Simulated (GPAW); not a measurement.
**puckered SnS monolayer: work function by functional and basis**

How far do functional and basis move the work function of puckered SnS monolayer? Where a layer proves gapped, the work function hangs on where the smearing puts the Fermi level, and the band edges take its place.

Method: GPAW, PAW setups; layer in a repeated cell with vacuum, relaxation of atoms and in-plane cell, in the first sound run; inputs show where later runs differ, in GPAW 26.7.0.

**1. The structure**

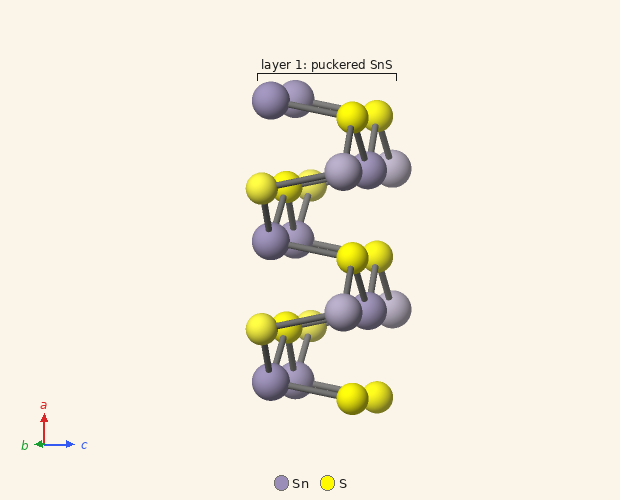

The starting structure, seen from the side, with the c axis across the page (tin purple, sulfur yellow). 2×1×1 cells are drawn. Some periodic images of atoms are drawn too.

The cell holds 4 atoms: 2 Sn and 2 S. Cell: a = 4.300 Å, b = 4.080 Å, c = 18.638 Å, α = 90.0°, β = 90.0°, γ = 90.0°. Vacuum lies along c.

**2. Relaxing the atoms**

The atoms are relaxed first, since the surface dipole, and with it the work function, follows the positions of the outer layers.

Contents of run.py:

```python
import json
import numpy as np
from ase import Atoms
from ase.filters import FrechetCellFilter
from ase.optimize import BFGS
from gpaw import GPAW, PW

slab = Atoms(
    ['Sn', 'S', 'S', 'Sn'],
    positions=[
        [0.25800, 0.00000, 8.00000],
        [1.89200, 2.04000, 8.10000],
        [4.04200, 0.00000, 10.53760],
        [2.40800, 2.04000, 10.63760]],
    cell=[[4.3, 0.0, 0.0], [0.0, 4.08, 0.0], [0.0, 0.0, 18.6376]],
    pbc=[True, True, True])

slab.calc = GPAW(mode=PW(600), xc='PBE', kpts={'size': (7, 7, 1), 'gamma': True},
                 occupations={'name': 'fermi-dirac', 'width': 0.05}, nbands='200%',
                 convergence={'density': 1e-05}, maxiter=200,
                 symmetry={'tolerance': 1e-3}, txt='slab.txt')
result = {}
# The in-plane cell is free; stress needs a cell that repeats along all three vectors
path = []
opt = BFGS(FrechetCellFilter(slab, mask=[1, 1, 0, 0, 0, 1]), maxstep=0.2)
opt.attach(lambda: path.append((slab.get_potential_energy(), slab.positions.tolist(), slab.get_forces().tolist())))
result['relaxed'] = bool(opt.run(fmax=0.02, steps=45))
result['path'] = path
result['cell'] = slab.cell.tolist()
print('in-plane lattice', slab.cell.cellpar().round(4)[[0, 1, 5]])
energy = slab.get_potential_energy()
fermi = slab.calc.get_fermi_level()
v = slab.calc.get_electrostatic_potential().mean((0, 1)) - fermi
n = slab.calc.get_pseudo_density().mean((0, 1))
L = slab.cell[2, 2]
z = np.arange(len(v)) * L / len(v)
low, high = slab.positions[:, 2].min(), slab.positions[:, 2].max()
below, above = np.interp([low - 5.8, high + 5.8], z, v)
slopes = [np.interp(x, z, np.gradient(v, z)) for x in (low - 5.8, high + 5.8)]
eps = np.array([[slab.calc.get_eigenvalues(k, s) for k in range(len(slab.calc.get_ibz_k_points()))]
                for s in range(slab.calc.get_number_of_spins())]) - fermi
top, bottom = eps[eps < 0].max(), eps[eps > 0].min()
dipole = slab.get_dipole_moment()[2]
print(f'energy {energy:.4f} eV, Fermi level {fermi:.4f} eV, dipole {dipole:.5f} e A')
print(f'potential 5.8 A off the faces, from the Fermi level: lower {below:.4f} eV, upper {above:.4f} eV')
print(f'slope of the potential there: lower {slopes[0]:.5f}, upper {slopes[1]:.5f} eV/A')
print(f'nearest levels on the mesh: {top:.4f} and {bottom:.4f} eV')
print('magnetic moment', round(slab.get_magnetic_moment(), 3))
result.update(energy=energy, fermi=fermi, dipole=dipole, below=below, above=above, slopes=slopes, edges=[top, bottom],
              z=z.tolist(), v=v.tolist(), n=n.tolist(), positions=slab.positions.tolist(),
              forces=slab.get_forces(apply_constraint=False).tolist(), moments=slab.get_magnetic_moments().tolist())
json.dump(result, open('result.json', 'w'))
```

Started as:

```
$ OMP_NUM_THREADS=1 OPENBLAS_NUM_THREADS=1 python run.py
```

Log:

```text
Step          Energy          fmax
BFGS:    0      -17.784877        0.798316
BFGS:    1      -17.822033        0.671793
BFGS:    2      -17.913839        0.186220
BFGS:    3      -17.917392        0.165764
BFGS:    4      -17.919652        0.174690
BFGS:    5      -17.923608        0.184276
BFGS:    6      -17.927986        0.163837
BFGS:    7      -17.930904        0.121504
BFGS:    8      -17.932508        0.134264
BFGS:    9      -17.933749        0.135081
BFGS:   10      -17.934993        0.109494
BFGS:   11      -17.936198        0.056363
BFGS:   12      -17.936681        0.044460
BFGS:   13      -17.936790        0.033788
BFGS:   14      -17.936869        0.026308
BFGS:   15      -17.937023        0.024491
BFGS:   16      -17.937248        0.024391
BFGS:   17      -17.937447        0.017271
in-plane lattice [ 4.3181  4.0678 90.    ]
energy -17.9374 eV, Fermi level -0.8807 eV, dipole 0.00002 e A
potential 5.8 A off the faces, from the Fermi level: lower 3.9232 eV, upper 3.9232 eV
slope of the potential there: lower -0.00002, upper 0.00001 eV/A
nearest levels on the mesh: -0.7701 and 0.7677 eV
magnetic moment 0.0
```

The job ended after 25 min (1 thread of Arm Neoverse V2, shared host; peak memory 0.63 GiB).

Numbers from this step:

```
dipole along the normal                    : 1.87e-5 e·Å
levels nearest the Fermi level on the mesh : -0.7701, 0.7677 eV from the Fermi level
```

The electrostatic potential energy of an electron (without an applied field's), less the Fermi level, planar mean by z:

```
z (Å)  electrostatic potential energy of an electron (without an applied field's), less the Fermi level, planar mean (eV)
    0                                                                                                                3.92
    2                                                                                                                3.92
    4                                                                                                                3.92
    6                                                                                                                3.70
    8                                                                                                               -18.7
   10                                                                                                               -5.81
   12                                                                                                                2.65
   14                                                                                                                3.92
   16                                                                                                                3.92
   18                                                                                                                3.92
```

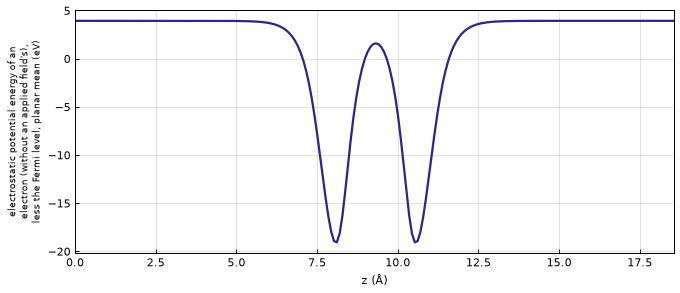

Electrostatic potential energy of an electron (without an applied field's), less the Fermi level, planar mean against z.

Table of pseudo valence density, planar mean by z:

```
z (Å)  pseudo valence density, planar mean (e/Å³)
    4                                      3.8e-5
    5                                      5.9e-4
    6                                     0.00946
    7                                       0.138
    8                                       0.941
    9                                       0.188
   10                                       0.325
   11                                       0.751
   12                                      0.0530
   13                                     0.00349
   14                                      2.2e-4
   15                                      1.4e-5
```

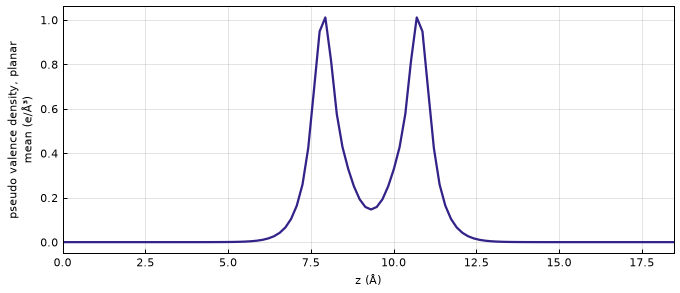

Pseudo valence density, planar mean, plotted against z.

The relaxation lowered the energy of the cell by 0.153 eV (energies extrapolated to zero smearing; the optimiser's log prints free energies). The largest force left on a free atom is 0.013 eV/Å.

**3. The slab's potential**

With the geometry fixed, the planar mean of the potential gives the vacuum level on each side.

This step: GPAW, PAW setups; slab in vacuum (GPAW 26.7.0).

The cell differs from the one that the last finished run ended in (c 18.638 → 18.860 Å).

run.py, as its differences from that of step 2:

```diff
@@ -3,4 +3,2 @@
 from ase import Atoms
-from ase.filters import FrechetCellFilter
-from ase.optimize import BFGS
 from gpaw import GPAW, PW
@@ -10,22 +8,15 @@
     positions=[
-        [0.25800, 0.00000, 8.00000],
-        [1.89200, 2.04000, 8.10000],
-        [4.04200, 0.00000, 10.53760],
-        [2.40800, 2.04000, 10.63760]],
-    cell=[[4.3, 0.0, 0.0], [0.0, 4.08, 0.0], [0.0, 0.0, 18.6376]],
-    pbc=[True, True, True])
+        [0.17602, -0.00000, 8.00000],
+        [1.98305, 2.03388, 8.29525],
+        [4.14209, 0.00000, 10.56503],
+        [2.33504, 2.03388, 10.86027]],
+    cell=[[4.31806, -0.0, 0.0], [0.0, 4.06775, 0.0], [0.0, 0.0, 18.8603]],
+    pbc=[True, True, False])
 
-slab.calc = GPAW(mode=PW(600), xc='PBE', kpts={'size': (7, 7, 1), 'gamma': True},
+slab.calc = GPAW(mode=PW(400), xc='PBE', kpts={'size': (7, 7, 1), 'gamma': True},
                  occupations={'name': 'fermi-dirac', 'width': 0.05}, nbands='200%',
                  convergence={'density': 1e-05}, maxiter=200,
+                 poissonsolver={'dipolelayer': 'xy'},
                  symmetry={'tolerance': 1e-3}, txt='slab.txt')
 result = {}
-# The in-plane cell is free; stress needs a cell that repeats along all three vectors
-path = []
-opt = BFGS(FrechetCellFilter(slab, mask=[1, 1, 0, 0, 0, 1]), maxstep=0.2)
-opt.attach(lambda: path.append((slab.get_potential_energy(), slab.positions.tolist(), slab.get_forces().tolist())))
-result['relaxed'] = bool(opt.run(fmax=0.02, steps=45))
-result['path'] = path
-result['cell'] = slab.cell.tolist()
-print('in-plane lattice', slab.cell.cellpar().round(4)[[0, 1, 5]])
 energy = slab.get_potential_energy()
```

Log:

```text
energy -17.6712 eV, Fermi level -0.9154 eV, dipole 0.00003 e A
potential 5.8 A off the faces, from the Fermi level: lower 3.9222 eV, upper 3.9221 eV
slope of the potential there: lower -0.00005, upper 0.00005 eV/A
nearest levels on the mesh: -0.7717 and 0.7695 eV
magnetic moment 0.0
```

The job ended after 48 s (1 thread; peak memory 0.27 GiB).

Numbers from this step:

| Quantity | Value |
| --- | --- |
| dipole along the normal | 3.14e-5 e·Å |
| levels nearest the Fermi level on the mesh | -0.7717, 0.7695 eV from the Fermi level |
| upper work function | 3.922 eV |
| lower work function | 3.922 eV |
| upper ionisation energy | 4.694 eV |

Table of electrostatic potential energy of an electron (without an applied field's), less the Fermi level, planar mean by z:

```
z (Å)  electrostatic potential energy of an electron (without an applied field's), less the Fermi level, planar mean (eV)
    0                                                                                                                3.92
    1                                                                                                                3.92
    2                                                                                                                3.92
    3                                                                                                                3.92
    4                                                                                                                3.92
    5                                                                                                                3.91
    6                                                                                                                3.76
    7                                                                                                                1.39
    8                                                                                                               -17.1
    9                                                                                                               -1.09
   10                                                                                                               -3.40
   11                                                                                                               -14.1
   12                                                                                                                2.18
   13                                                                                                                3.81
   14                                                                                                                3.91
   15                                                                                                                3.92
   16                                                                                                                3.92
   17                                                                                                                3.92
   18                                                                                                                3.92
```

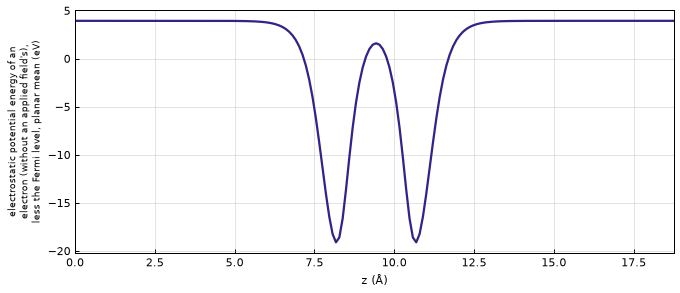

Electrostatic potential energy of an electron (without an applied field's), less the Fermi level, planar mean against z.

Pseudo valence density, planar mean against z:

```
z (Å)  pseudo valence density, planar mean (e/Å³)
    4                                      2.8e-5
    5                                      4.4e-4
    6                                     0.00708
    7                                       0.104
    8                                       0.994
    9                                       0.220
   10                                       0.276
   11                                       0.893
   12                                      0.0712
   13                                     0.00467
   14                                      3.0e-4
   15                                      2.0e-5
```

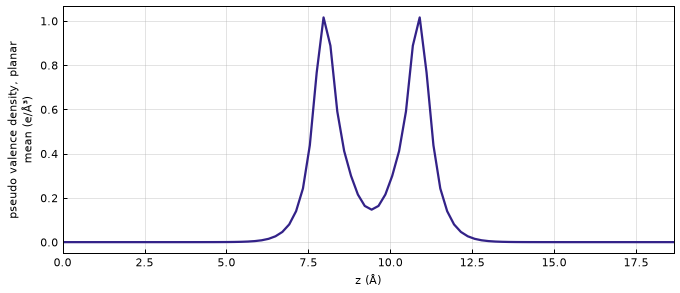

Pseudo valence density, planar mean, plotted against z.

The layer is gapped, so the Fermi level lies somewhere inside the gap, set by smearing and numerics, and these work functions are no property of the material; the band edges below the vacuum level are. The potential is flat to 5.3e-5 eV/Å where it is read, so the vacuum is wide enough.

**4. Self-consistent run: xc = "LDA"**

The same geometry under LDA, to see how far the functional moves the levels against the vacuum.

run.py, as its differences from that of step 3:

```diff
@@ -15,3 +15,3 @@
 
-slab.calc = GPAW(mode=PW(400), xc='PBE', kpts={'size': (7, 7, 1), 'gamma': True},
+slab.calc = GPAW(mode=PW(400), xc='LDA', kpts={'size': (7, 7, 1), 'gamma': True},
                  occupations={'name': 'fermi-dirac', 'width': 0.05}, nbands='200%',
```

Log:

```text
energy -19.8011 eV, Fermi level -1.2335 eV, dipole 0.00003 e A
potential 5.8 A off the faces, from the Fermi level: lower 4.2275 eV, upper 4.2274 eV
slope of the potential there: lower -0.00005, upper 0.00005 eV/A
nearest levels on the mesh: -0.7241 and 0.7188 eV
magnetic moment 0.0
```

The job ended after 49 s (1 thread; peak memory 0.27 GiB).

Numbers from this step:

```
dipole along the normal                    : 3.27e-5 e·Å
levels nearest the Fermi level on the mesh : -0.7241, 0.7188 eV from the Fermi level
upper work function                        : 4.227 eV
lower work function                        : 4.227 eV
upper ionisation energy                    : 4.951 eV
```

Table of electrostatic potential energy of an electron (without an applied field's), less the Fermi level, planar mean by z:

```
z (Å)  electrostatic potential energy of an electron (without an applied field's), less the Fermi level, planar mean (eV)
    0                                                                                                                4.23
    1                                                                                                                4.23
    2                                                                                                                4.23
    3                                                                                                                4.23
    4                                                                                                                4.23
    5                                                                                                                4.22
    6                                                                                                                4.07
    7                                                                                                                1.72
    8                                                                                                               -16.8
    9                                                                                                              -0.724
   10                                                                                                               -3.03
   11                                                                                                               -13.8
   12                                                                                                                2.51
   13                                                                                                                4.12
   14                                                                                                                4.22
   15                                                                                                                4.23
   16                                                                                                                4.23
   17                                                                                                                4.23
   18                                                                                                                4.23
```

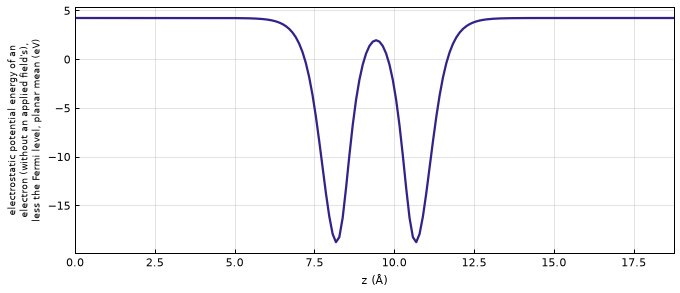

Electrostatic potential energy of an electron (without an applied field's), less the Fermi level, planar mean, plotted against z.

Table of pseudo valence density, planar mean by z:

```
z (Å)  pseudo valence density, planar mean (e/Å³)
    4                                      2.4e-5
    5                                      4.0e-4
    6                                     0.00702
    7                                       0.105
    8                                       0.992
    9                                       0.220
   10                                       0.276
   11                                       0.892
   12                                      0.0712
   13                                     0.00461
   14                                      2.8e-4
   15                                      1.6e-5
```

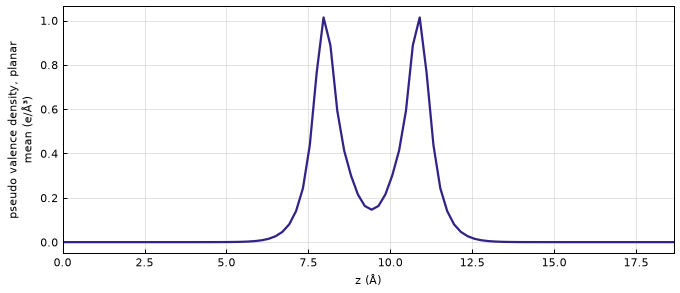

Pseudo valence density, planar mean, plotted against z.

Force by atom:

```
atom  x (eV/Å)  y (eV/Å)  z (eV/Å)   size
 Sn1     0.104     0.000     0.411  0.424
  S2    -0.104     0.000     0.228  0.251
  S3    -0.104     0.000    -0.228  0.251
 Sn4     0.104     0.000    -0.411  0.424
```

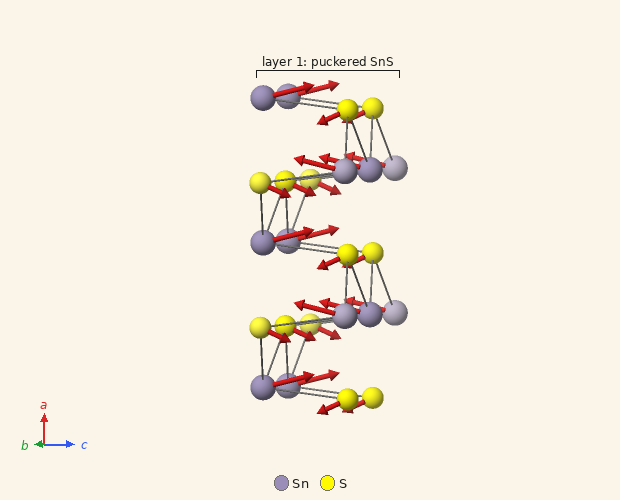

Force as arrows, the longest 0.424 eV/Å. 2×1×1 cells are drawn. Some periodic images of atoms are drawn too.

The highest filled level lies 0.724 eV under the Fermi level, so the ionisation energy from the upper face is 4.227 + 0.724 = 4.951 eV, against 4.694 eV in the base run.

**5. Self-consistent run: xc = "vdW-DF2"**

The same geometry under vdW-DF2, to see how far the functional moves the levels against the vacuum (the van der Waals functionals take revPBE setups).

run.py, as its differences from that of step 4:

```diff
@@ -15,3 +15,3 @@
 
-slab.calc = GPAW(mode=PW(400), xc='LDA', kpts={'size': (7, 7, 1), 'gamma': True},
+slab.calc = GPAW(mode=PW(400), xc='vdW-DF2', kpts={'size': (7, 7, 1), 'gamma': True},
                  occupations={'name': 'fermi-dirac', 'width': 0.05}, nbands='200%',
```

Log:

```text
energy -271.1018 eV, Fermi level -1.1202 eV, dipole 0.00003 e A
potential 5.8 A off the faces, from the Fermi level: lower 4.2105 eV, upper 4.2105 eV
slope of the potential there: lower -0.00010, upper 0.00010 eV/A
nearest levels on the mesh: -0.7944 and 0.7672 eV
magnetic moment 0.0
```

Elapsed: 58 s, on 1 thread; peak memory 0.45 GiB.

Numbers from this step:

| Property | Result |
| --- | --- |
| dipole along the normal | 2.50e-5 e·Å |
| levels nearest the Fermi level on the mesh | -0.7944, 0.7672 eV from the Fermi level |
| upper work function | 4.210 eV |
| lower work function | 4.210 eV |
| upper ionisation energy | 5.005 eV |

The highest filled level lies 0.794 eV under the Fermi level, so the ionisation energy from the upper face is 4.210 + 0.794 = 5.005 eV, against 4.694 eV in the base run.

[end of part 1 of 2]

[Logs are printed without paths, hosts, clocks, repeated set-up lines and the standing remarks that a program may print on its own settings, such as how far it seeks lower states.]

[Hosts, paths, dates, database ids (printed as entryN), source tags and the programs' standing remarks are cut or masked in the printed files.]
